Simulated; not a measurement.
**Simulated STM of 1T-NiI2, 3 layers, AA**

What would an STM show on 1T-NiI2, 3 layers, AA at several biases?

Method: plane-wave DFT, PBE-D4, built-in PAW, in the first sound run; inputs show where later runs differ.

## Step 1: The structure

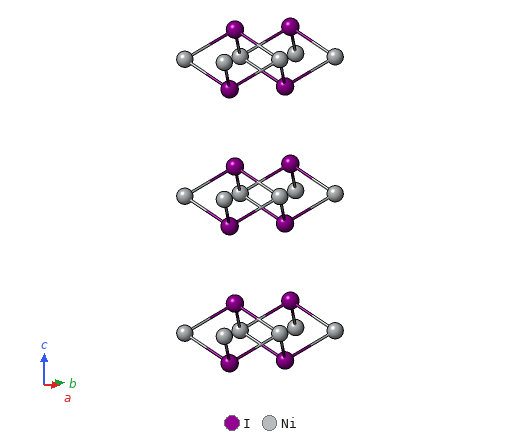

Start, viewed from the side, with the c axis up; iodine purple, nickel light grey. 1×2×1 cells are drawn. Some periodic images of atoms are drawn too.

The cell holds 9 atoms: 6 I and 3 Ni. Cell: a = 3.970 Å, b = 3.970 Å, c = 58.610 Å, α = 90.0°, β = 90.0°, γ = 120.0°. Vacuum lies along c.

## Step 2: Relaxation

The starting cell is a guess, so the in-plane lattice and the atoms are relaxed first, with the slab cut off from its images along the normal.

input.yaml

```yaml
crystal:
  lattice:
    - [3.97, 0.0, 0.0]
    - [-1.985, 3.438120853, 0.0]
    - [0.0, 0.0, 58.6102693458]
  atoms:
    - { symbol: I, position: [0.6666666667, 0.3333333333, 0.3821855837] }
    - { symbol: Ni, position: [0.0, 0.0, 0.4026890138], spin: 2.0 }
    - { symbol: I, position: [0.3333333333, 0.6666666667, 0.4231924438] }
    - { symbol: I, position: [0.6666666667, 0.3333333333, 0.47949657] }
    - { symbol: Ni, position: [0.0, 0.0, 0.5], spin: -2.0 }
    - { symbol: I, position: [0.3333333333, 0.6666666667, 0.52050343] }
    - { symbol: I, position: [0.6666666667, 0.3333333333, 0.5768075562] }
    - { symbol: Ni, position: [0.0, 0.0, 0.5973109862], spin: 2.0 }
    - { symbol: I, position: [0.3333333333, 0.6666666667, 0.6178144163] }
  periodic: [true, true, false]
magnetization:
  spin_polarized: true
kpoints:
  mp_grid: { grid: [8, 8, 1] }
hamiltonian:
  xc: pbe
  dispersion: d4
scf:
  occupations: { method: fermi_dirac, width: 0.05 }
  convergence: { dr2_threshold: 1.0e-09 }
relax:
  f_tol: 0.015
  max_steps: 90
  cell: {}
output:
  write_potential: true
  write_density: true
  volumetric_format: npy
```

Run with:

```bash
$ dft run input.yaml --threads 4 --pin off --max-ram 12288MiB --backend cpu --events-out ev --progress --plain --runs-dir out
```

Numbers of over 12 decimals in the logs are rounded to 6 here.

What it wrote:

```text
Warning: relax.cell: scf.convergence.dr2_threshold = 1e-9 eV is looser than the 1.58750058134e-10 eV advised for a relaxation that steers and ends on the stress (1e-10 eV for each atom of the cell: 9, times the square of relax.cell.stress_2d_tol = 0.05 N/m over 23.8 Å (the atoms' height at the walk's start and 5 Å past either face), 2.100e-2 GPa, over a crystal's default 0.05). What an SCF threshold leaves in a stress goes as its square root, and in the free energy as the threshold itself, and one threshold admits the most on a small cell: [figures from the program's tests cut] Set scf.convergence.dr2_threshold to 1.58750058134e-10 eV or tighter. [rest of the remark cut]
Engine: dft, aarch64-unknown-linux-gnu
Pseudopotentials: kind: paw
Pseudopotential: I, paw, valence charge 17, recommended cutoff 420 eV (normal), I.paw
Pseudopotential: Ni, paw, valence charge 18, recommended cutoff 420 eV (normal), Ni.paw
Functional definition: PBE
  parameter kappa = 0.804
  parameter beta = 0.066725
  exchange = pbe_x(kappa = kappa, mu = beta*pi^2/3)
  correlation = pbe_c(beta = beta)
Crystal: 9 atoms, lattice volume = 799.991 Å³
Basis set: ecut = 420 eV, 15819 PW (Γ), exchange–correlation on 54×54×800 points (8 copies of the dense FFT grid, shifted against one another)
Bands: 98, of which v1, the nominal top of the filled ones, is band 78 counted from 1 (77 counted from 0)
Symmetry: 12 space group operations
Space group: P-3m1 (ITA 164), of the structure as read, at distance tolerance 9.3e-5 Å
Magnetic group: BNS 164.85 (UNI 1315), of the structure as read, at distance tolerance 9.3e-5 Å
k-points: 10 of 64
Non-local potential: I, projectors of the file, l = 0: 2, l = 1: 2, l = 2: 2, l = 3: 2
Non-local potential: Ni, projectors of the file, l = 0: 3, l = 1: 2, l = 2: 3, l = 3: 1
PAW form: soft (Blöchl's): semilocal exchange-correlation on the pseudo side does not see the compensation charge
PAW one-centre angular grid: I, 590 points (default); XC on 64 Gauss nodes
PAW one-centre angular grid: Ni, 590 points (default); XC on 64 Gauss nodes
Initial density: superposition of atomic densities (neutral atoms: chi_scale 0, normalization atom)
Starting moments: Σ|m| = 6 μB on 3 of 9 sites
Initial wavefunctions: pseudopotential atomic-orbital guess
Functional: x = pbe(κ = 0.804, μ = 0.219515), c = pbe(β = 0.066725)
iter 1 solved again at ethr=1.33e-3 eV; its pass at ethr=3.10e-3 eV (dr2=2.08e0 eV) is discarded
SCF iter   1: F=—  HF=-62592.836303 eV  |F-HF|=—  |Δ(HF+E_count)|=         —  Δρ=2.00e-2 (↑1.52e-2 ↓2.00e-2)  dr2=2.06e0  dr2_m=1.50e0  M=1.999 μB ∫|m|=5.839 μB  β_m=0.30  ethr=1.33e-3  ⟨swp⟩=6.2  Hψ=15993  notcnv=0  defer=8
Mixer restart at iter 1: flushing history
preconditioner: auto → Resta (q_TF=auto, 2.078 Å⁻¹)  ε∞=2.3  [insulator: Δε(μ)=0.648 eV  Ē_g=9.841 eV  σ=0.050 eV  W_gap=1.00  n_scr=152 (ndim 8)  ℏωp=11.1 eV  f_vac=0.702  D(μ)=0.02/eV (n_scr^D=0)  ε∞_Penn≈2.3  vacuum switching on, ρ_ref=7.0e-3 e/Å³]
spin=Collinear: Resta preconditioning applied to the charge; magnetization (m = ρ↑ − ρ↓) channel mixes plain (no charge-response kernel on spin).
SCF iter   2: F=—  HF=-62595.558903 eV  |F-HF|=—  |Δ(HF+E_count)|=    2.72e0  Δρ=1.39e-2 (↑1.15e-2 ↓1.39e-2)  dr2=5.31e-1  dr2_m=9.09e-1  M=1.999 μB ∫|m|=5.861 μB  β_m=0.56  ethr=1.32e-3  ⟨swp⟩=4.7  Hψ=3639  notcnv=0  defer=50
SCF iter   3: F=—  HF=-62598.651947 eV  |F-HF|=—  |Δ(HF+E_count)|=    3.09e0  Δρ=1.90e-2 (↑1.48e-2 ↓1.90e-2)  dr2=5.00e0  dr2_m=6.65e-1  M=1.984 μB ∫|m|=5.693 μB  β_m=0.20  ethr=3.40e-4  ⟨swp⟩=4.0  Hψ=4820  notcnv=0  defer=214  recentre
SCF iter   4: F=—  HF=-62597.945885 eV  |F-HF|=—  |Δ(HF+E_count)|=   7.06e-1  Δρ=7.68e-3 (↑6.71e-3 ↓7.68e-3)  dr2=1.33e-1  dr2_m=3.28e-1  M=1.997 μB ∫|m|=5.840 μB  β_m=0.46  ethr=3.40e-4  ⟨swp⟩=4.0  Hψ=4556  notcnv=0  defer=214
SCF iter   5: F=—  HF=-62598.916602 eV  |F-HF|=—  |Δ(HF+E_count)|=         —  Δρ=2.46e-3 (↑2.46e-3 ↓1.57e-3)  dr2=3.71e-2  dr2_m=1.50e-2  M=1.977 μB ∫|m|=5.762 μB  β_m=0.46  ethr=8.50e-5  ⟨swp⟩=4.5  Hψ=5212  notcnv=0  defer=211
SCF iter   6: F=—  HF=-62598.910426 eV  |F-HF|=—  |Δ(HF+E_count)|=   6.18e-3  Δρ=1.23e-3 (↑7.82e-4 ↓1.23e-3)  dr2=2.35e-2  dr2_m=2.02e-3  M=1.974 μB ∫|m|=5.737 μB  β_m=0.48  ethr=2.38e-5  ⟨swp⟩=3.0  Hψ=3598  notcnv=0  defer=212
SCF iter   7: F=—  HF=-62598.909744 eV  |F-HF|=—  |Δ(HF+E_count)|=   6.82e-4  Δρ=1.04e-3 (↑1.04e-3 ↓5.91e-4)  dr2=2.47e-2  dr2_m=9.98e-4  M=1.972 μB ∫|m|=5.734 μB  β_m=0.42  ethr=1.51e-5  ⟨swp⟩=3.0  Hψ=4099  notcnv=0  defer=213
SCF iter   8: F=—  HF=-62598.908261 eV  |F-HF|=—  |Δ(HF+E_count)|=   1.48e-3  Δρ=4.23e-4 (↑4.23e-4 ↓2.75e-4)  dr2=2.72e-3  dr2_m=1.24e-4  M=1.970 μB ∫|m|=5.728 μB  β_m=0.39  ethr=1.51e-5  ⟨swp⟩=2.0  Hψ=2536  notcnv=0  defer=211
SCF iter   9: F=—  HF=-62598.907877 eV  |F-HF|=—  |Δ(HF+E_count)|=   3.84e-4  Δρ=7.16e-5 (↑5.60e-5 ↓7.16e-5)  dr2=1.50e-4  dr2_m=1.10e-5  M=1.969 μB ∫|m|=5.725 μB  β_m=0.46  ethr=1.74e-6  ⟨swp⟩=3.0  Hψ=2828  notcnv=0  defer=211
SCF iter  10: F=—  HF=-62598.907845 eV  |F-HF|=—  |Δ(HF+E_count)|=   3.24e-5  Δρ=3.26e-5 (↑3.26e-5 ↓3.18e-5)  dr2=1.13e-5  dr2_m=3.72e-6  M=1.969 μB ∫|m|=5.724 μB  β_m=0.73  ethr=9.62e-8  ⟨swp⟩=3.0  Hψ=3566  notcnv=0  defer=211
SCF iter  11: F=—  HF=-62598.907850 eV  |F-HF|=—  |Δ(HF+E_count)|=   4.93e-6  Δρ=3.10e-5 (↑3.10e-5 ↓8.23e-6)  dr2=8.03e-6  dr2_m=1.46e-6  M=1.969 μB ∫|m|=5.723 μB  β_m=0.67  ethr=7.22e-9  ⟨swp⟩=3.2  Hψ=4216  notcnv=0  defer=212
SCF iter  12: F=—  HF=-62598.907849 eV  |F-HF|=—  |Δ(HF+E_count)|=   4.58e-7  Δρ=1.53e-5 (↑1.53e-5 ↓5.36e-6)  dr2=1.93e-6  dr2_m=5.03e-7  M=1.969 μB ∫|m|=5.723 μB  β_m=0.79  ethr=5.15e-9  ⟨swp⟩=3.0  Hψ=2792  notcnv=0  defer=212
SCF iter  13: F=—  HF=-62598.907849 eV  |F-HF|=—  |Δ(HF+E_count)|=   6.15e-9  Δρ=7.23e-6 (↑7.23e-6 ↓3.86e-6)  dr2=4.93e-7  dr2_m=1.08e-7  M=1.969 μB ∫|m|=5.723 μB  β_m=0.68  ethr=1.24e-9  ⟨swp⟩=3.0  Hψ=2876  notcnv=0  defer=212
SCF iter  14: F=—  HF=-62598.907849 eV  |F-HF|=—  |Δ(HF+E_count)|=   5.39e-8  Δρ=8.99e-7 (↑5.35e-7 ↓8.99e-7)  dr2=1.57e-8  dr2_m=2.85e-9  M=1.969 μB ∫|m|=5.723 μB  β_m=0.84  ethr=3.16e-10  ⟨swp⟩=3.0  Hψ=3838  notcnv=0  defer=212
SCF iter  15: F=—  HF=-62598.907849 eV  |F-HF|=—  |Δ(HF+E_count)|=   2.35e-8  Δρ=5.53e-7 (↑5.53e-7 ↓5.48e-7)  dr2=7.53e-9  dr2_m=2.92e-10  M=1.969 μB ∫|m|=5.723 μB  β_m=0.77  ethr=1.01e-11  ⟨swp⟩=3.1  Hψ=3873  notcnv=0  defer=212
[...]
SCF iter   3: F=—  HF=-62600.940662 eV  |F-HF|=—  |Δ(HF+E_count)|=   2.13e-6  Δρ=6.71e-6 (↑6.71e-6 ↓6.01e-6)  dr2=5.80e-7  dr2_m=1.51e-8  M=1.992 μB ∫|m|=5.911 μB  β_m=0.47  ethr=2.46e-10  ⟨swp⟩=3.9  Hψ=4499  notcnv=0  defer=4
SCF iter   4: F=—  HF=-62600.940662 eV  |F-HF|=—  |Δ(HF+E_count)|=   1.07e-8  Δρ=5.31e-6 (↑3.97e-6 ↓5.31e-6)  dr2=3.41e-7  dr2_m=8.40e-8  M=1.992 μB ∫|m|=5.911 μB  β_m=0.67  ethr=2.46e-10  ⟨swp⟩=2.9  Hψ=4011  notcnv=0  defer=4
SCF iter   5: F=—  HF=-62600.940664 eV  |F-HF|=—  |Δ(HF+E_count)|=   1.09e-6  Δρ=5.99e-6 (↑4.21e-6 ↓5.99e-6)  dr2=3.75e-7  dr2_m=1.14e-7  M=1.992 μB ∫|m|=5.911 μB  β_m=0.83  ethr=2.19e-10  ⟨swp⟩=2.6  Hψ=2956  notcnv=0  defer=4
SCF iter   6: F=—  HF=-62600.940665 eV  |F-HF|=—  |Δ(HF+E_count)|=   1.29e-6  Δρ=2.86e-6 (↑2.67e-6 ↓2.86e-6)  dr2=2.27e-7  dr2_m=2.80e-10  M=1.992 μB ∫|m|=5.911 μB  β_m=0.70  ethr=2.19e-10  ⟨swp⟩=3.8  Hψ=4482  notcnv=0  defer=4
SCF iter   7: F=—  HF=-62600.940665 eV  |F-HF|=—  |Δ(HF+E_count)|=   1.89e-7  Δρ=2.59e-6 (↑2.59e-6 ↓1.69e-6)  dr2=1.37e-7  dr2_m=8.33e-9  M=1.992 μB ∫|m|=5.911 μB  β_m=0.56  ethr=1.45e-10  ⟨swp⟩=3.0  Hψ=3874  notcnv=0  defer=4
SCF iter   8: F=—  HF=-62600.940665 eV  |F-HF|=—  |Δ(HF+E_count)|=   1.17e-7  Δρ=6.24e-7 (↑6.24e-7 ↓5.70e-7)  dr2=6.80e-9  dr2_m=1.02e-9  M=1.992 μB ∫|m|=5.911 μB  β_m=0.59  ethr=8.80e-11  ⟨swp⟩=3.0  Hψ=3603  notcnv=0  defer=4
SCF iter   9: F=—  HF=-62600.940665 eV  |F-HF|=—  |Δ(HF+E_count)|=   2.21e-8  Δρ=9.89e-8 (↑7.87e-8 ↓9.89e-8)  dr2=6.66e-10  dr2_m=6.37e-12  M=1.992 μB ∫|m|=5.911 μB  β_m=0.51  ethr=4.36e-12  ⟨swp⟩=3.9  Hψ=4593  notcnv=0  defer=4
iter 10 met the thresholds in force, and the SCF goes on: an eigenvalue changes by 0.09 meV, over its tolerance of 0.05 meV (output.eigenvalues, Limitations)
SCF iter  10: F=-62600.940665 eV  HF=-62600.940665 eV  |F-HF|=8.29e-10  |Δ(HF+E_count)|=  3.78e-10  Δρ=1.74e-7 (↑1.16e-7 ↓1.74e-7)  dr2=3.84e-10  dr2_m=4.61e-11  M=1.992 μB ∫|m|=5.911 μB  β_m=0.68  ethr=1.00e-12  ⟨swp⟩=18.6  Hψ=15703  notcnv=0
iter 11 met the thresholds in force, and the SCF goes on: an eigenvalue changes by 0.06 meV, over its tolerance of 0.05 meV (output.eigenvalues, Limitations)
SCF iter  11: F=-62600.940665 eV  HF=-62600.940665 eV  |F-HF|=7.28e-12  |Δ(HF+E_count)|=  4.15e-10  Δρ=6.78e-8 (↑6.78e-8 ↓2.59e-8)  dr2=5.55e-11  dr2_m=6.81e-12  M=1.992 μB ∫|m|=5.911 μB  β_m=1.00  ethr=1.00e-12  ⟨swp⟩=7.7  Hψ=10349  notcnv=0
Mixer restart at iter 11: flushing history
SCF iter  12: F=-62600.940665 eV  HF=-62600.940665 eV  |F-HF|=8.15e-10  |Δ(HF+E_count)|=  5.89e-10  Δρ=9.10e-8 (↑9.10e-8 ↓4.44e-8)  dr2=1.31e-10  dr2_m=4.96e-12  M=1.992 μB ∫|m|=5.911 μB  ethr=1.00e-12  ⟨swp⟩=7.7  Hψ=9832  notcnv=0
SCF 8 converged in 12 iterations: F = -62600.940665 eV  dr2 = 1.31e-10
relax step   8: F+E_penalty+E_count = -62600.94066477 eV  Δ(F+E_penalty+E_count) = +1.725e-3 eV  max|allowed force component| = 1.244e-2 eV/Å  Δτ_max = 0.0000 Å  P = -0.001 N/m  Ω = 773.882 Å³  fix = [c, alpha, beta]  reactions: c -0.000 N/m  stress off target by 8.98e-4 N/m on what of the cell is left free  SCF on the basis re-selected at this cell (its energy is not comparable with the rows above)  (12 SCF iters)
basis re-selected at this cell: Δ(F+E_penalty+E_count) = +1.725e-3 eV, ΔP = +0.009 N/m vs the last step (what re-selecting the basis moved, of the pressure what is left beyond the Pulay correction that the steps carried, after the strain that the cell walked since its last selection, with what the two solves' SCF thresholds leave and, on support functions, any second-order correction that the steps lacked; it is no m [...]
WARN: The output density's exchange-correlation potential varies sharply where the density is thin. Do not read a vacuum level from v_tot or v_xc, or from such a field of the output density. On a cell that repeats whose density bears no net charge and no dipole along the vacuum's axis use v_es (v_loc + v_h of the components); under efield.dipole_correction with no amplitude use v_es + v_field, which holds any externa [...]
SCF converged after 12 iterations
an eigenvalue changed by more than its tolerance at an iteration that met the thresholds in force, so the SCF went on 2 times, its first undamped step at iteration 11: the last check found none over its tolerance
Magnetization: 1.9920 μB (78.9960 up, 77.0040 down)
Absolute magnetization: 5.9147 μB (∫|ρ↑−ρ↓|, with the PAW one-centre terms)
Spin contamination: 1.8549 ħ² per cell (⟨S²⟩ above its minimum at these occupations)
Per-site moments (μB) at R_I (Å): [(0.216131, 1.119596), (1.228931, 1.117956), (0.207295, 1.117956), (-0.199515, 1.117128), (-1.199145, 1.117128), (-0.199515, 1.117128), (0.207295, 1.117956), (1.228931, 1.117956), (0.216131, 1.119596)]
Free energy (F): -62600.940665 eV
Harris-Foulkes:  -62600.940665 eV  (|F-HF|=8.15e-10)
Internal energy: -62600.936819 eV  (E = F + TS)
E sigma→0 (E₀):  -62600.938742 eV
Entropy (-TS):   -0.003846 eV (-0.427 meV/atom)
Fermi energy:    -4.958277 eV
--- Per-component energies (eV) ---
  E_band       = -5573.255688
  E_kinetic    = 1975.252413
  E_local      = -1456033.095938  (includes V_loc(G=0)·N_el)
  E_nonlocal   = 1384.707294
  E_hartree    = 726147.026333
  E_xc         = -1016.917539
  E_vxc        = -1091.861501  (∫ρ·V_xc dr)
  E_paw        = -33802.768503  (= ΣΔE_a)
  E_vpaw       = -4102.316836  (= ΣTr[D̂ρ^β])
  E_aug_tail   = 0.001451  (compensation charges beyond the density's cutoff)
  E_ewald      = 698748.173586
  E_disp       = -3.315916  (pairwise vdW)
  E_smearing   = -0.003846  (= −TS)
  E_closure    = 0.000000  (closes the sum)
  Σ components = -62600.940665   (vs F -62600.940665, Δ=0.00e0)
--- Forces (eV/Å), atoms counted from 1 ---
  atom   1  I      0.00000000     0.00000000     0.00820783
  atom   2  Ni     0.00000000     0.00000000    -0.01243974
  atom   3  I     -0.00000000    -0.00000000     0.00423577
  atom   4  I      0.00000000    -0.00000000    -0.00106870
  atom   5  Ni     0.00000000     0.00000000     0.00000000
  atom   6  I     -0.00000000     0.00000000     0.00106870
  atom   7  I      0.00000000     0.00000000    -0.00423577
  atom   8  Ni     0.00000000    -0.00000000     0.01243974
  atom   9  I     -0.00000000    -0.00000000    -0.00820783
  max |Σ_I F_I| component: 1.73e-18 eV/Å
--- 2D stress c σ (N/m, compression-positive) ---
       -0.000898      -0.000000       0.000000
       -0.000000      -0.000898       0.000000
        0.000000       0.000000      -0.000000
  P = ½ c Tr σ = -0.0009 N/m
--- Band table (eV; the first three rows and the last of 20) ---
  k-point 0 ↑: bands = [... 74 lower, -5.8621, -5.1093, -5.1093, -5.1008, -5.1008, -4.0766, -4.0766, -1.3432, ... 16 higher]
  k-point 1 ↑: bands = [... 74 lower, -5.8256, -5.6583, -5.5426, -5.2000, -5.1864, -4.4894, -4.1475, -0.7929, ... 16 higher]
  k-point 2 ↑: bands = [... 74 lower, -6.0384, -5.9280, -5.7294, -5.3211, -5.3030, -4.6087, -4.2292, -1.4110, ... 16 higher]
  k-point 9 ↓: bands = [... 74 lower, -6.1682, -5.9298, -5.8435, -4.7072, -4.6624, -4.5282, -4.4674, -1.7461, ... 16 higher]
  the weakly bound empty levels are not read free of the cell's end (no_gap_told)
--- Relaxed structure (7 steps of the walk, 7 accepted, 1 SCFs on fresh bases) ---
  F+E_penalty+E_count = -62600.94066477 eV   max|allowed force component| = 1.244e-2 eV/Å   (the final SCF, on the basis selected at the relaxed cell)
  cell:  # Å, volume = 773.8815 Å³
    - [3.904677, 0.0, 0]
    - [-1.952338, 3.381549, 0]
    - [0, 0, 58.6102693458]
  atoms:
    - { symbol: I, position: [0.666667, 0.333333, 0.367445] }
    - { symbol: Ni, position: [0, 0, 0.393233] }
    - { symbol: I, position: [0.333333, 0.666667, 0.418900] }
    - { symbol: I, position: [0.666667, 0.333333, 0.474395] }
    - { symbol: Ni, position: [0, 0, 0.5] }
    - { symbol: I, position: [0.333333, 0.666667, 0.525605] }
    - { symbol: I, position: [0.666667, 0.333333, 0.581100] }
    - { symbol: Ni, position: [0, 0, 0.606767] }
    - { symbol: I, position: [0.333333, 0.666667, 0.632555] }
```

The job ended after 5 min (4 threads of Arm Neoverse V2, shared host; peak memory 2.6 GiB; 20 min of CPU time).

Step by step:

```tsv
step	energy less that of the first step (eV)	largest force component (eV/Å)	volume (Å³)
1	0.0000	2.7102	799.99
2	-1.7800	0.6380	805.37
3	-1.9353	0.2197	797.55
4	-2.0000	0.0440	788.20
5	-2.0301	0.0338	778.44
6	-2.0344	0.0172	774.50
7	-2.0345	0.0124	773.88
8*	-2.0328	0.0124	773.88
```

Relaxation steps marked * repeat the geometry before them on a plane-wave basis chosen anew for their cell, so energy and pressure can jump there.

The run keeps the 12 symmetry operations that it works with, so distortions that break them were not tested.

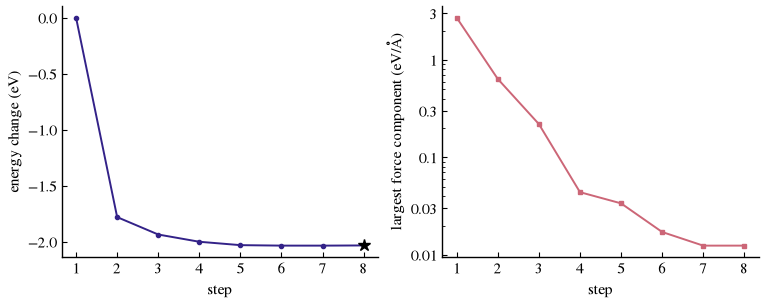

Energy and largest force along the relaxation. Stars mark steps on a basis chosen anew.

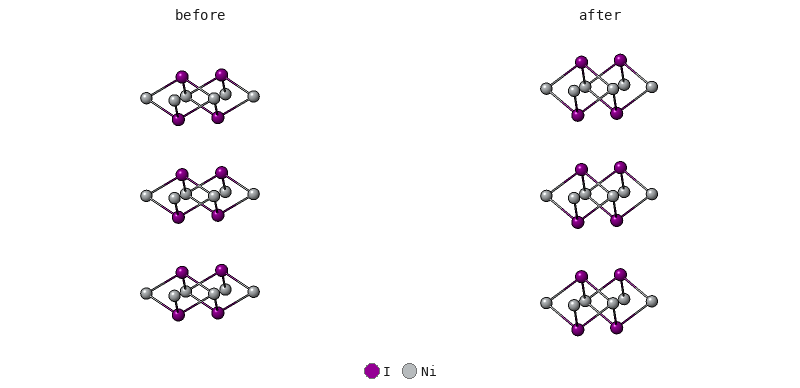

The structure before and after the relaxation, drawn at the same scale.

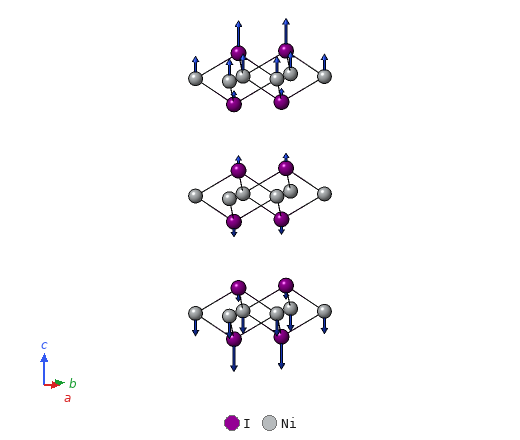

Displacements in the relaxation, exaggerated, measured against the changing cell; the longest in the cell stands for 0.86 Å. 1×2×1 cells are drawn. Some periodic images of atoms are drawn too.

```tsv
cell as run	before	after	change
a (Å)	3.970	3.905	-1.6 %
b (Å)	3.970	3.905	-1.6 %
```

The atoms that moved most (Å, along periodic axes as changes of fractional coordinates times the final cell, across vacuum about the mean position):

```tsv
atom	dx	dy	dz	length
I1	0.000	0.000	-0.864	0.864
I9	0.000	0.000	0.864	0.864
Ni8	0.000	0.000	0.554	0.554
Ni2	0.000	0.000	-0.554	0.554
I4	0.000	0.000	-0.299	0.299
I6	0.000	0.000	0.299	0.299
I3	0.000	0.000	-0.252	0.252
I7	0.000	0.000	0.252	0.252
```

This step gave:

* energy at zero smearing: -62600.9387 eV
* total moment: 1.992 μB

Site moment by atom:

```tsv
atom	site moment (μB)
I1	0.22
Ni2	1.23
I3	0.21
I4	-0.20
Ni5	-1.20
I6	-0.20
I7	0.21
Ni8	1.23
I9	0.22
```

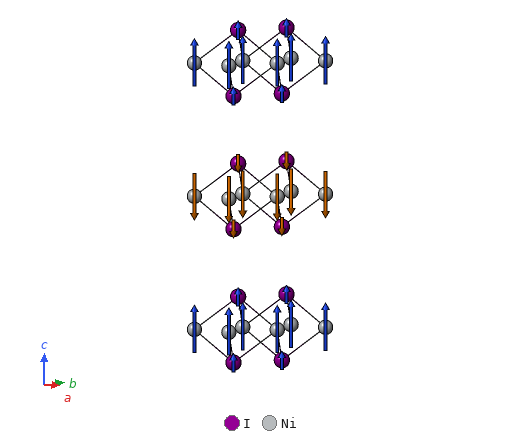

Site moment as arrows, the longest 1.23 μB. Up and down stand for the sign. Arrows give size and sign along the axis of quantisation, drawn up and down the page. Each arrow also spans its atom, so small moments look longer than they are. The two directions have two colours. 1×2×1 cells are drawn. Some periodic images of atoms are drawn too.

The lattice constant a goes from 3.970 to 3.905 Å.

[end of part 1 of 4]

[Logs are printed without paths, hosts, clocks, repeated set-up lines and the standing remarks that a program may print on its own settings, such as how far it seeks lower states.]

[Hosts, paths, dates, database ids (printed as entryN), source tags and the programs' standing remarks are cut or masked in the printed files.]
